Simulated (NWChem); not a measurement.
# N2O: single-point calculation

N2O, SMILES N#[N+][O-], computed with revPBE/jun-cc-pV(D+d)Z, RKS, dispersion D3(BJ) (NWChem 7.3.0).

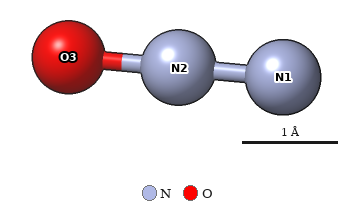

*The structure as given in the input (ball-and-stick view, seen at a tilt; atoms are numbered from 1 in the order of the input).*

Bond lengths as drawn: N–N 1.12 Å and N–O 1.17 Å.

**Input**
```
echo
start m1
title "N2O revPBE"
memory total 2200 mb
geometry noautosym nocenter noautoz
   N    -0.511700    1.001300   -0.167900
   N    -0.008400    0.016500   -0.002800
   O     0.520100   -1.017800    0.170700
end
basis "ao basis" spherical bse
   * library "jun-cc-pV(D+d)Z"
end
dft
   xc revpbe cpbe96
   disp vdw 4
   grid fine
   convergence energy 1e-08
   iterations 100
   mulliken
   print low
end
task dft
```

Hardware: 1 thread of Intel Xeon (Granite Rapids), 16 GiB of memory available, shared host.

Launch command:
```bash
nwchem m1.nw > m1.out
```

**Output**
```
============================== echo of input deck ==============================
echo
start m1
title "N2O revPBE"
memory total 2200 mb
geometry noautosym nocenter noautoz
   N    -0.511700    1.001300   -0.167900
   N    -0.008400    0.016500   -0.002800
   O     0.520100   -1.017800    0.170700
end
basis "ao basis" spherical bse
   * library "jun-cc-pV(D+d)Z"
end
dft
   xc revpbe cpbe96
   disp vdw 4
   grid fine
   convergence energy 1e-08
   iterations 100
   mulliken
   print low
end
task dft
================================================================================

             Northwest Computational Chemistry Package (NWChem) 7.3.0
             --------------------------------------------------------

           Job information
           ---------------

    nwchem branch   = 7.3.0
    use scalapack   = T
    input           = m1.nw
    prefix          = m1.
    data base       = ./m1.db
    status          = startup
    nproc           =        1

           Memory information
           ------------------

    heap     =     72089594 doubles =      550.0 Mbytes
    stack    =     72089599 doubles =      550.0 Mbytes
    global   =    144179200 doubles =     1100.0 Mbytes (distinct from heap & stack)
    total    =    288358393 doubles =     2200.0 Mbytes
    verify   = yes
    hardfail = no

           Directory information
           ---------------------

  0 permanent = .
  0 scratch   = .

                                NWChem Input Module
                                -------------------

                                    N2O revPBE
                                    ----------

 Scaling coordinates for geometry "geometry" by  1.889725989
 (inverse scale =  0.529177249)

                             Geometry "geometry" -> ""
                             -------------------------

 Output coordinates in angstroms (scale by  1.889725989 to convert to a.u.)

  No.       Tag          Charge          X              Y              Z
 ---- ---------------- ---------- -------------- -------------- --------------
    1 N                    7.0000    -0.51170000     1.00130000    -0.16790000
    2 N                    7.0000    -0.00840000     0.01650000    -0.00280000
    3 O                    8.0000     0.52010000    -1.01780000     0.17070000

      Atomic Mass
      -----------

      N                 14.003070
      O                 15.994910

 Effective nuclear repulsion energy (a.u.)      61.3478661736

            Nuclear Dipole moment (a.u.)
            ----------------------------
        X                 Y               Z
 ---------------- ---------------- ----------------
     0.9828464867    -1.9233631112     0.3225762263

            XYZ format geometry
            -------------------
     3
 geometry
 N                    -0.51170000     1.00130000    -0.16790000
 N                    -0.00840000     0.01650000    -0.00280000
 O                     0.52010000    -1.01780000     0.17070000

 ==============================================================================
                                internuclear distances
 ------------------------------------------------------------------------------
       center one      |      center two      | atomic units |  angstroms
 ------------------------------------------------------------------------------
    2 N                |   1 N                |     2.11312  |     1.11821
    3 O                |   2 N                |     2.21927  |     1.17439
 ------------------------------------------------------------------------------
                         number of included internuclear distances:          2
 ==============================================================================

 ==============================================================================
                                 internuclear angles
 ------------------------------------------------------------------------------
        center 1       |       center 2       |       center 3       |  degrees
 ------------------------------------------------------------------------------
    1 N                |   2 N                |   3 O                |   179.99
 ------------------------------------------------------------------------------
                            number of included internuclear angles:          1
 ==============================================================================

 Summary of "ao basis" -> "" (spherical)
 ------------------------------------------------------------------------------
       Tag                 Description            Shells   Functions and Types
 ---------------- ------------------------------  ------  ---------------------
 *                      jun-cc-pV(D+d)Z               on all atoms

  pbe96 is a nonlocal functional; adding pw91lda local functional.

                                 NWChem DFT Module
                                 -----------------

                                    N2O revPBE

                      Basis "ao basis" -> "ao basis" (spherical)
                      -----
  [basis functions not shown]

 Summary of "ao basis" -> "ao basis" (spherical)
 ------------------------------------------------------------------------------
       Tag                 Description            Shells   Functions and Types
 ---------------- ------------------------------  ------  ---------------------
 N                      jun-cc-pV(D+d)Z              8       18   4s3p1d
 O                      jun-cc-pV(D+d)Z              8       18   4s3p1d

  Caching 1-el integrals
   Time after variat. SCF:      0.2

     ---------------------------------------------
      Total Density - Mulliken Population Analysis
     ---------------------------------------------

    Atom       Charge   Shell Charges
 -----------   ------   -------------------------------------------------------
    1 N    7     7.39   2.00  0.87  0.96  0.04  2.20  1.25  0.03  0.05
    2 N    7     6.13   2.00  0.76  0.48  0.05  1.93  0.73  0.04  0.12
    3 O    8     8.48   2.00  0.88  1.00 -0.00  2.86  1.70  0.03  0.02
   Time prior to 1st pass:      0.2

           Memory utilization after 1st SCF pass:
           Heap Space remaining (MW):       37.97            37967482
          Stack Space remaining (MW):       72.09            72089164

   convergence    iter        energy       DeltaE   RMS-Dens  Diis-err    time
 ---------------- ----- ----------------- --------- --------- ---------  ------
 d= 0,ls=0.0,diis     1   -184.5451206565 -2.46D+02  2.94D-02  1.19D+00     0.5
 d= 0,ls=0.0,diis     2   -184.2271947270  3.18D-01  1.81D-02  4.79D+00     0.7
 d= 0,ls=0.0,diis     3   -184.6545896529 -4.27D-01  6.34D-03  9.95D-02     1.0
 d= 0,ls=0.0,diis     4   -184.6390144048  1.56D-02  6.11D-03  2.43D-01     1.2
 d= 0,ls=0.0,diis     5   -184.6623622774 -2.33D-02  2.25D-03  1.42D-02     1.5
  Resetting Diis
 d= 0,ls=0.0,diis     6   -184.6639575543 -1.60D-03  1.18D-04  4.69D-05     1.8
 d= 0,ls=0.0,diis     7   -184.6639625435 -4.99D-06  6.37D-05  1.28D-06     2.0
 d= 0,ls=0.0,diis     8   -184.6639600913  2.45D-06  5.07D-05  2.46D-05     2.3
 d= 0,ls=0.0,diis     9   -184.6639626833 -2.59D-06  3.22D-06  2.82D-08     2.6
 d= 0,ls=0.0,diis    10   -184.6639626851 -1.86D-09  6.67D-07  7.14D-09     2.9

         Total DFT energy =     -184.663962685123
      One electron energy =     -371.935814210732
           Coulomb energy =      148.192298264512
    Exchange-Corr. energy =      -22.265422977843
 Nuclear repulsion energy =       61.347866173554

    Dispersion correction =       -0.002889934614

 Numeric. integr. density =       22.000000014635

     Total iterative time =      2.7s

     ---------------------------------------------
      Total Density - Mulliken Population Analysis
     ---------------------------------------------

    Atom       Charge   Shell Charges
 -----------   ------   -------------------------------------------------------
    1 N    7     7.27   2.01  0.84  1.01  0.16  2.23  0.97 -0.00  0.06
    2 N    7     6.50   2.01  0.80  0.45  0.01  2.45  0.65 -0.02  0.13
    3 O    8     8.23   2.01  0.87  1.05  0.05  2.79  1.40  0.03  0.03

     -------------------------------------------
      Total Density - Lowdin Population Analysis
     -------------------------------------------

    Atom       Charge   Shell Charges
 -----------   ------   -------------------------------------------------------
    1 N    7     7.02   1.89  0.79  0.60  0.12  2.08  1.30  0.12  0.12
    2 N    7     6.90   1.88  0.68  0.37  0.08  2.19  1.21  0.17  0.31
    3 O    8     8.08   1.91  0.86  0.68  0.12  2.63  1.65  0.18  0.05

 Task  times  cpu:        2.8s     wall:        2.8s
 Total times  cpu:        2.9s     wall:        2.9s
```

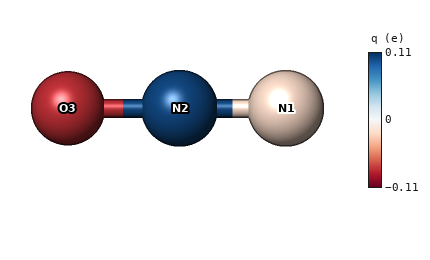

*Löwdin charges, as the colour of each atom (ball-and-stick view, seen on its broad side; atoms are numbered from 1 in the order of the input).*

By element: N −0.02 to +0.10 and O −0.08 e.

**Summary**

| quantity | value |
| --- | --- |
| outcome | converged |
| total energy | −184.663963 hartree |
| dispersion energy | −0.002890 hartree |
| wall time | 3.6 s |
| peak memory | 0.11 GiB |
